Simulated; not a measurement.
**Geometry relaxation of C2H4AlBN**

- system: C2H4AlBN, multiplicity 2
- method: wB97X-V/def2-SVP, UKS

Figures and captions count atoms from 1; the log counts them from 0 in places.

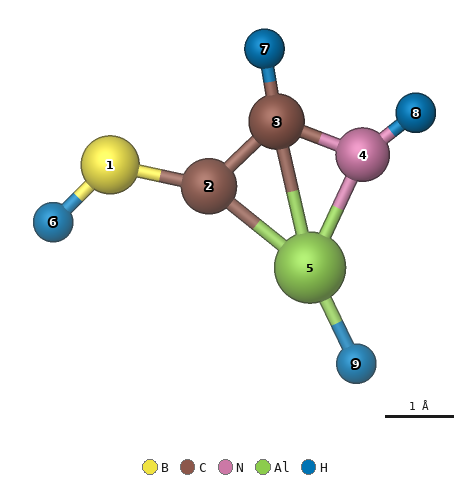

Figure 1. The input geometry (ball-and-stick view, seen at a tilt; atoms are numbered from 1 in the order of the input). Sticks mark near contacts.

### Input file
```yaml
crystal:
  periodic: [false, false, false]
  atoms:
    - {symbol: B, position_ang: [-1.253000, 0.576700, -1.418700]}
    - {symbol: C, position_ang: [-0.143800, 0.242800, -0.478800]}
    - {symbol: C, position_ang: [-0.315000, -0.471300, 0.702300]}
    - {symbol: "N", position_ang: [0.820900, -0.673500, 1.422800]}
    - {symbol: Al, position_ang: [1.688500, 0.264900, 0.080500]}
    - {symbol: H, position_ang: [-1.076200, 1.195400, -2.432600]}
    - {symbol: H, position_ang: [-1.273000, -0.859200, 1.061700]}
    - {symbol: H, position_ang: [0.792000, -1.179400, 2.289700]}
    - {symbol: H, position_ang: [3.218400, 0.635500, -0.062200]}
basis:
  gaussian: {orbitals: def2-SVP}
magnetization: {spin_polarized: true, initial_magnetization: 1}
hamiltonian: {xc: {name: wB97X-V}}
relax: {}
```

Run as:
```bash
dft run input.yaml --threads 1 --pin off --max-ram 3480MiB --events-out events.jsonl --progress --plain --runs-dir runs
```

### Log
```
The last accepted step is kept in runs//last_step.txt (removed where the run ends without a failure and the disk answers)
Functional definition: wB97X-V
  name "wB97X-V"
  parameter omega = 0.3/bohr
  parameter cx = 0.167
  parameter cx1 = 0.603
  parameter cx2 = 1.194
  parameter css0 = 0.556
  parameter css1 = -0.257
  parameter cos0 = 1.219
  parameter cos1 = -1.850
  parameter b = 6.0
  parameter c = 0.01
  exchange = spin_sum(e_x_unif_sr(omega)*poly(b97_u_x, 1 - cx, cx1, cx2)) + cx*exact_x_sr(omega) + exact_x_lr(omega)
  correlation = spin_sum(e_c_pw_same_spin*poly(b97_u_same, css0, css1))
      + integral(e_c_pw_opposite_spin*poly(b97_u_opposite, cos0, cos1)) + vv10(b, c)
1049 factors; integrals over basis functions are off by at most 3.5e-4 eV
315 factors; integrals over basis functions are off by at most 1.1e-6 eV
mean field evaluation 1: about -10886.5752 eV, gradient 3.2e1 eV
mean field evaluation 2: about -10888.5268 eV, gradient 2.6e1 eV
mean field evaluation 4: about -10891.6766 eV, gradient 1.4e0 eV
mean field evaluation 8: about -10891.7180 eV, gradient 5.4e-2 eV
mean field evaluation 16: about -10891.7182 eV, gradient 6.2e-4 eV
mean field -10891.71820231 eV, -400.2632612632 hartree, gradient 4.7e-5 eV, S^2 0.753264; 0 other end points of the search recorded, 0 dependent functions left out
the calculation of the forces begins
reference -10891.71820092 eV, -400.2632612122 hartree; 21, 20 occupied and 73, 74 virtual orbitals, 1049 factors
relax step   1: F+E_penalty+E_count = -10891.71820231 eV  Δ(F+E_penalty+E_count) = +0.000e0 eV  max|allowed force component| = 5.239e-1 eV/Å  Δτ_max = 0.0000 Å  (35 SCF iters, accepted)
these checks for a lower state are left out or cut short: starts, cluster_reference, orbital_swaps, neighbouring_geometries, increment
1049 factors; integrals over basis functions are off by at most 3.5e-4 eV
315 factors; integrals over basis functions are off by at most 1.1e-6 eV
mean field -10891.76348591 eV, -400.2649254046 hartree, gradient 1.4e-5 eV, S^2 0.753382; 0 other end points of the search recorded, 0 dependent functions left out
the calculation of the forces begins
reference -10891.76348452 eV, -400.2649253535 hartree; 21, 20 occupied and 73, 74 virtual orbitals, 1049 factors
relax step   2: F+E_penalty+E_count = -10891.76348591 eV  Δ(F+E_penalty+E_count) = -4.528e-2 eV  max|allowed force component| = 2.330e-1 eV/Å  Δτ_max = 0.0879 Å  (41 SCF iters, accepted)
these checks for a lower state are left out or cut short: starts, cluster_reference, orbital_swaps, neighbouring_geometries, increment
1049 factors; integrals over basis functions are off by at most 3.5e-4 eV
315 factors; integrals over basis functions are off by at most 1.1e-6 eV
mean field evaluation 32: about -10891.7678 eV, gradient 2.4e-3 eV
mean field -10891.76779347 eV, -400.2650837048 hartree, gradient 1.8e-5 eV, S^2 0.753494; 0 other end points of the search recorded, 0 dependent functions left out
the calculation of the forces begins
reference -10891.76779209 eV, -400.2650836538 hartree; 21, 20 occupied and 73, 74 virtual orbitals, 1049 factors
relax step   3: F+E_penalty+E_count = -10891.76779347 eV  Δ(F+E_penalty+E_count) = -4.308e-3 eV  max|allowed force component| = 9.584e-2 eV/Å  Δτ_max = 0.0282 Å  (43 SCF iters, accepted)
these checks for a lower state are left out or cut short: starts, cluster_reference, orbital_swaps, neighbouring_geometries, increment
1049 factors; integrals over basis functions are off by at most 3.5e-4 eV
315 factors; integrals over basis functions are off by at most 1.1e-6 eV
mean field -10891.76850520 eV, -400.2651098601 hartree, gradient 2.1e-5 eV, S^2 0.753568; 0 other end points of the search recorded, 0 dependent functions left out
the calculation of the forces begins
reference -10891.76850381 eV, -400.2651098091 hartree; 21, 20 occupied and 73, 74 virtual orbitals, 1049 factors
relax step   4: F+E_penalty+E_count = -10891.76850520 eV  Δ(F+E_penalty+E_count) = -7.117e-4 eV  max|allowed force component| = 3.554e-2 eV/Å  Δτ_max = 0.0132 Å  (36 SCF iters, accepted)
these checks for a lower state are left out or cut short: starts, cluster_reference, orbital_swaps, neighbouring_geometries, increment
1049 factors; integrals over basis functions are off by at most 3.5e-4 eV
315 factors; integrals over basis functions are off by at most 1.1e-6 eV
mean field -10891.76850559 eV, -400.2651098748 hartree, gradient 1.6e-5 eV, S^2 0.753568; 0 other end points of the search recorded, 0 dependent functions left out
the calculation of the forces begins
reference -10891.76850421 eV, -400.2651098238 hartree; 21, 20 occupied and 73, 74 virtual orbitals, 1049 factors
relax step   5: F+E_penalty+E_count = -10891.76850559 eV  Δ(F+E_penalty+E_count) = -3.984e-7 eV  max|allowed force component| = 3.541e-2 eV/Å  Δτ_max = 0.0003 Å  (30 SCF iters, accepted)
these checks for a lower state are left out or cut short: starts, cluster_reference, orbital_swaps, neighbouring_geometries, increment
1049 factors; integrals over basis functions are off by at most 3.6e-4 eV
315 factors; integrals over basis functions are off by at most 1.1e-6 eV
mean field -10891.76845694 eV, -400.2651080868 hartree, gradient 2.1e-5 eV, S^2 0.753582; 0 other end points of the search recorded, 0 dependent functions left out
the calculation of the forces begins
reference -10891.76845555 eV, -400.2651080358 hartree; 21, 20 occupied and 73, 74 virtual orbitals, 1049 factors
relax step   6: F+E_penalty+E_count = -10891.76845694 eV  Δ(F+E_penalty+E_count) = +4.865e-5 eV  max|allowed force component| = 5.673e-2 eV/Å  Δτ_max = 0.0059 Å  (43 SCF iters, rejected (line search))
these checks for a lower state are left out or cut short: starts, cluster_reference, orbital_swaps, neighbouring_geometries, increment
1049 factors; integrals over basis functions are off by at most 3.5e-4 eV
315 factors; integrals over basis functions are off by at most 1.1e-6 eV
mean field -10891.76857827 eV, -400.2651125454 hartree, gradient 1.0e-5 eV, S^2 0.753570; 0 other end points of the search recorded, 0 dependent functions left out
the calculation of the forces begins
reference -10891.76857688 eV, -400.2651124944 hartree; 21, 20 occupied and 73, 74 virtual orbitals, 1049 factors
relax step   7: F+E_penalty+E_count = -10891.76857827 eV  Δ(F+E_penalty+E_count) = -7.267e-5 eV  max|allowed force component| = 1.352e-2 eV/Å  Δτ_max = 0.0028 Å  (36 SCF iters, accepted)
these checks for a lower state are left out or cut short: starts, cluster_reference, orbital_swaps, neighbouring_geometries, increment
1049 factors; integrals over basis functions are off by at most 3.6e-4 eV
315 factors; integrals over basis functions are off by at most 1.1e-6 eV
mean field -10891.76859204 eV, -400.2651130515 hartree, gradient 1.2e-5 eV, S^2 0.753571; 0 other end points of the search recorded, 0 dependent functions left out
the calculation of the forces begins
reference -10891.76859065 eV, -400.2651130005 hartree; 21, 20 occupied and 73, 74 virtual orbitals, 1049 factors
relax step   8: F+E_penalty+E_count = -10891.76859204 eV  Δ(F+E_penalty+E_count) = -1.377e-5 eV  max|allowed force component| = 1.893e-2 eV/Å  Δτ_max = 0.0038 Å  (34 SCF iters, accepted)
these checks for a lower state are left out or cut short: starts, cluster_reference, orbital_swaps, neighbouring_geometries, increment
1049 factors; integrals over basis functions are off by at most 3.6e-4 eV
315 factors; integrals over basis functions are off by at most 1.1e-6 eV
mean field evaluation 64: about -10891.7441 eV, gradient 8.0e-2 eV
mean field -10891.76859839 eV, -400.2651132848 hartree, gradient 2.2e-5 eV, S^2 0.753570; 0 other end points of the search recorded, 0 dependent functions left out
the calculation of the forces begins
reference -10891.76859700 eV, -400.2651132337 hartree; 21, 20 occupied and 73, 74 virtual orbitals, 1049 factors
relax step   9: F+E_penalty+E_count = -10891.76859839 eV  Δ(F+E_penalty+E_count) = -6.346e-6 eV  max|allowed force component| = 2.497e-3 eV/Å  Δτ_max = 0.0004 Å  (30 SCF iters, accepted)
```

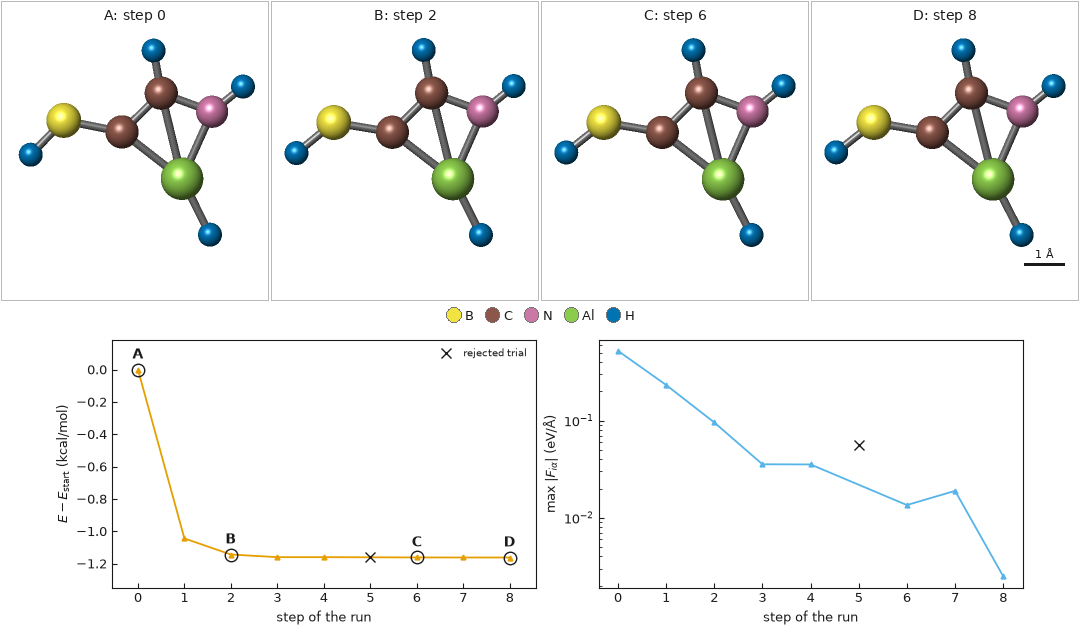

Figure 2. Frames of the relaxation (ball-and-stick view, seen at a tilt) above the curves, on which the letters mark them (the first geometry is step 0 here and step 1 in the log).

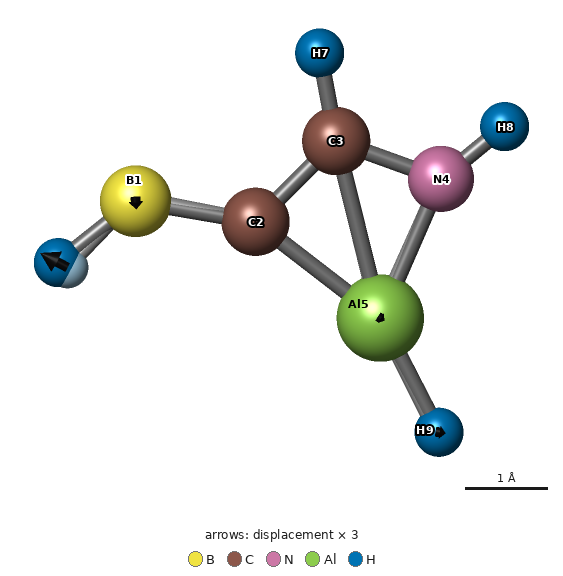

Figure 3. Start (faint) and end (solid) with the displacements as black arrows, magnified 3 times (ball-and-stick view, seen at a tilt). The two geometries are laid on each other by the best rigid fit. The atom that moves furthest after the best rigid fit is H6 (0.13 Å). Largest moves by element: H 0.13 Å, B 0.05 Å, Al 0.03 Å, C 0.01 Å, N 0.01 Å. Among the contacts that change: C3–Al5 2.223 → 2.245 Å, C2–Al5 1.916 → 1.933 Å, N4–Al5 1.853 → 1.868 Å, B1–H6 1.201 → 1.212 Å. Among the angles that change: C2–B1–H6 122.5° → 131.6°. The energy falls by 1.16 kcal/mol in 8 geometry steps. The largest force component goes from 0.52 to 0.0025 eV/Å. The line search rejected the trial step at point 5 (counted from 0) and went back. (Atoms are counted from 1 in the order of the input.)

```
1049 factors; integrals over basis functions are off by at most 3.6e-4 eV
315 factors; integrals over basis functions are off by at most 1.1e-6 eV
mean field -10891.76859839 eV, -400.2651132848 hartree, gradient 2.2e-5 eV, S^2 0.753570; 3 other end points of the search recorded, 0 dependent functions left out
the calculation of the forces begins
reference -10891.76859700 eV, -400.2651132337 hartree; 21, 20 occupied and 73, 74 virtual orbitals, 1049 factors
Total energy: -10891.76859700 eV, -400.2651132337 hartree
Atom 0 at    -1.210831     0.596592    -1.439432 Å, force    -0.000730    -0.000112    -0.000055 eV/Å
Atom 1 at    -0.129399     0.246001    -0.479450 Å, force     0.000101    -0.000111    -0.000163 eV/Å
Atom 2 at    -0.311476    -0.474397     0.708736 Å, force    -0.002497    -0.000472     0.000854 eV/Å
Atom 3 at     0.824724    -0.679245     1.434277 Å, force     0.001031    -0.000372     0.000551 eV/Å
Atom 4 at     1.717203     0.263919     0.091729 Å, force     0.000634    -0.000166     0.000610 eV/Å
Atom 5 at    -1.190147     1.205540    -2.487309 Å, force    -0.000008     0.000241    -0.000423 eV/Å
Atom 6 at    -1.281348    -0.862322     1.064133 Å, force     0.001034     0.000807    -0.001229 eV/Å
Atom 7 at     0.790961    -1.189453     2.306784 Å, force     0.000440     0.000070     0.000011 eV/Å
Atom 8 at     3.249113     0.625265    -0.034769 Å, force    -0.000005     0.000116    -0.000156 eV/Å
Dipole moment:     0.587898    -0.256146     0.635326 e Å
```

### Trajectory as extended XYZ (Å, eV, eV/Å), 9 frames, from step=1 to step=9
```
9
Properties=species:S:1:pos:R:3:forces:R:3 step=1 energy=-10891.71820
B    -1.2530    0.5767   -1.4187    0.5239   0.0622   0.0630
C    -0.1438    0.2428   -0.4788   -0.3885   0.0201  -0.1609
C    -0.3150   -0.4713    0.7023   -0.0062  -0.1258   0.2144
N     0.8209   -0.6735    1.4228    0.1642   0.0297   0.0026
Al    1.6885    0.2649    0.0805    0.3619   0.1203  -0.0903
H    -1.0762    1.1954   -2.4326   -0.3438   0.1743  -0.4140
H    -1.2730   -0.8592    1.0617   -0.2873  -0.1142   0.1046
H     0.7920   -1.1794    2.2897    0.0033  -0.1660   0.2886
H     3.2184    0.6355   -0.0622   -0.0275  -0.0006  -0.0080
9
Properties=species:S:1:pos:R:3:forces:R:3 step=2 energy=-10891.76349
B    -1.2208    0.5953   -1.4404    0.2330   0.0404   0.0058
C    -0.1364    0.2417   -0.4744   -0.2298   0.0415  -0.1479
C    -0.3125   -0.4768    0.7125   -0.0572  -0.0444   0.0609
N     0.8262   -0.6802    1.4363   -0.0098  -0.0043   0.0034
Al    1.7001    0.2602    0.0924    0.2328   0.0838  -0.0687
H    -1.1439    1.2133   -2.4857   -0.0905  -0.0476   0.0531
H    -1.2776   -0.8663    1.0724   -0.0735  -0.0274   0.0227
H     0.7966   -1.1889    2.3078   -0.0081  -0.0375   0.0620
H     3.2271    0.6336   -0.0562    0.0032  -0.0044   0.0086
9
Properties=species:S:1:pos:R:3:forces:R:3 step=3 energy=-10891.76779
B    -1.2111    0.5983   -1.4426    0.0699   0.0082   0.0094
C    -0.1327    0.2431   -0.4757   -0.0958   0.0303  -0.0798
C    -0.3132   -0.4763    0.7120   -0.0067  -0.0256   0.0332
N     0.8260   -0.6805    1.4364   -0.0509  -0.0164   0.0148
Al    1.7102    0.2616    0.0936    0.0889   0.0350  -0.0335
H    -1.1715    1.2112   -2.4911   -0.0146  -0.0338   0.0534
H    -1.2816   -0.8659    1.0708    0.0061   0.0060  -0.0061
H     0.7938   -1.1905    2.3090    0.0005   0.0010  -0.0008
H     3.2388    0.6310   -0.0478    0.0026  -0.0047   0.0095
9
Properties=species:S:1:pos:R:3:forces:R:3 step=4 energy=-10891.76851
B    -1.2103    0.5979   -1.4406    0.0007   0.0003  -0.0038
C    -0.1316    0.2449   -0.4780    0.0107  -0.0002  -0.0122
C    -0.3127   -0.4761    0.7093    0.0210   0.0055   0.0337
N     0.8251   -0.6794    1.4351   -0.0355  -0.0070  -0.0115
Al    1.7161    0.2629    0.0924   -0.0051   0.0088  -0.0091
H    -1.1840    1.2077   -2.4886   -0.0020  -0.0061   0.0117
H    -1.2818   -0.8645    1.0670    0.0052   0.0004  -0.0082
H     0.7913   -1.1892    2.3080    0.0039   0.0015  -0.0047
H     3.2467    0.6277   -0.0398    0.0011  -0.0031   0.0041
9
Properties=species:S:1:pos:R:3:forces:R:3 step=5 energy=-10891.76851
B    -1.2103    0.5978   -1.4406    0.0004   0.0006  -0.0038
C    -0.1316    0.2451   -0.4780    0.0111  -0.0007  -0.0121
C    -0.3127   -0.4760    0.7093    0.0215   0.0052   0.0334
N     0.8251   -0.6792    1.4353   -0.0354  -0.0069  -0.0122
Al    1.7161    0.2629    0.0924   -0.0051   0.0095  -0.0087
H    -1.1840    1.2077   -2.4886   -0.0020  -0.0062   0.0116
H    -1.2817   -0.8647    1.0668    0.0045   0.0005  -0.0078
H     0.7913   -1.1892    2.3080    0.0038   0.0013  -0.0043
H     3.2467    0.6275   -0.0399    0.0012  -0.0033   0.0040
9
Properties=species:S:1:pos:R:3:forces:R:3 step=6 energy=-10891.76846 accepted=F
B    -1.2104    0.5957   -1.4406   -0.0112   0.0029   0.0031
C    -0.1305    0.2456   -0.4792    0.0144   0.0266   0.0112
C    -0.3127   -0.4716    0.7104    0.0302  -0.0567  -0.0111
N     0.8251   -0.6796    1.4338   -0.0219   0.0176   0.0010
Al    1.7170    0.2654    0.0924   -0.0099  -0.0135  -0.0057
H    -1.1891    1.2052   -2.4880    0.0014  -0.0001  -0.0055
H    -1.2814   -0.8622    1.0657   -0.0043   0.0146   0.0042
H     0.7915   -1.1918    2.3052    0.0019   0.0056   0.0020
H     3.2492    0.6253   -0.0351   -0.0006   0.0030   0.0008
9
Properties=species:S:1:pos:R:3:forces:R:3 step=7 energy=-10891.76858
B    -1.2105    0.5971   -1.4401   -0.0022  -0.0016   0.0015
C    -0.1307    0.2454   -0.4786    0.0057   0.0047  -0.0085
C    -0.3123   -0.4750    0.7093    0.0090  -0.0035   0.0135
N     0.8248   -0.6792    1.4346   -0.0114  -0.0029  -0.0009
Al    1.7164    0.2637    0.0919   -0.0019   0.0025  -0.0036
H    -1.1864    1.2065   -2.4877   -0.0014  -0.0003   0.0003
H    -1.2814   -0.8637    1.0658   -0.0010   0.0015  -0.0037
H     0.7911   -1.1895    2.3071    0.0024   0.0006  -0.0005
H     3.2477    0.6264   -0.0376    0.0007  -0.0011   0.0019
9
Properties=species:S:1:pos:R:3:forces:R:3 step=8 energy=-10891.76859
B    -1.2110    0.5967   -1.4396   -0.0005   0.0004  -0.0009
C    -0.1294    0.2462   -0.4798    0.0037  -0.0102   0.0189
C    -0.3113   -0.4744    0.7088   -0.0093   0.0022  -0.0069
N     0.8248   -0.6793    1.4345   -0.0008   0.0018  -0.0034
Al    1.7170    0.2638    0.0919    0.0023   0.0020  -0.0029
H    -1.1900    1.2056   -2.4875   -0.0007   0.0002  -0.0005
H    -1.2812   -0.8624    1.0643    0.0050   0.0031  -0.0035
H     0.7910   -1.1896    2.3070   -0.0001   0.0006  -0.0011
H     3.2489    0.6253   -0.0349    0.0004   0.0000   0.0003
9
Properties=species:S:1:pos:R:3:forces:R:3 step=9 energy=-10891.76860
B    -1.2108    0.5966   -1.4394   -0.0007  -0.0001  -0.0001
C    -0.1294    0.2460   -0.4794    0.0001  -0.0001  -0.0002
C    -0.3115   -0.4744    0.7087   -0.0025  -0.0005   0.0009
N     0.8247   -0.6792    1.4343    0.0010  -0.0004   0.0006
Al    1.7172    0.2639    0.0917    0.0006  -0.0002   0.0006
H    -1.1901    1.2055   -2.4873    0.0000   0.0002  -0.0004
H    -1.2813   -0.8623    1.0641    0.0010   0.0008  -0.0012
H     0.7910   -1.1895    2.3068    0.0004   0.0001   0.0000
H     3.2491    0.6253   -0.0348    0.0000   0.0001  -0.0002
```

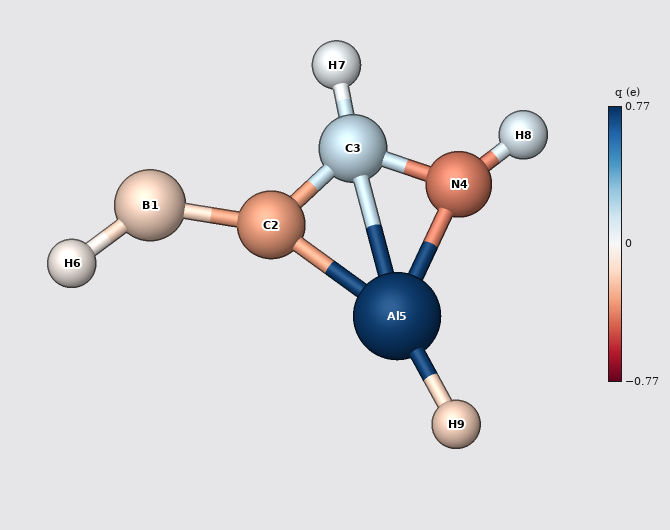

Figure 4. Mulliken charges, as the colour of each atom (ball-and-stick view, seen at a tilt; atoms are numbered from 1 in the order of the input). By element: B −0.16, C −0.32 to +0.18, N −0.38, Al +0.73 and H −0.16 to +0.11 e.

### Key numbers

```tsv
quantity	value
outcome	converged
total energy	−400.265113 hartree
basis functions	94
largest force	0.003 eV/Å
⟨S²⟩	0.754
SCF solution under orbital rotations	stable
dipole moment	4.34 D
hardware	1 thread of Arm Neoverse V1, 24 GiB of memory available, shared host
wall time	3.9 min
peak memory	0.41 GiB
```
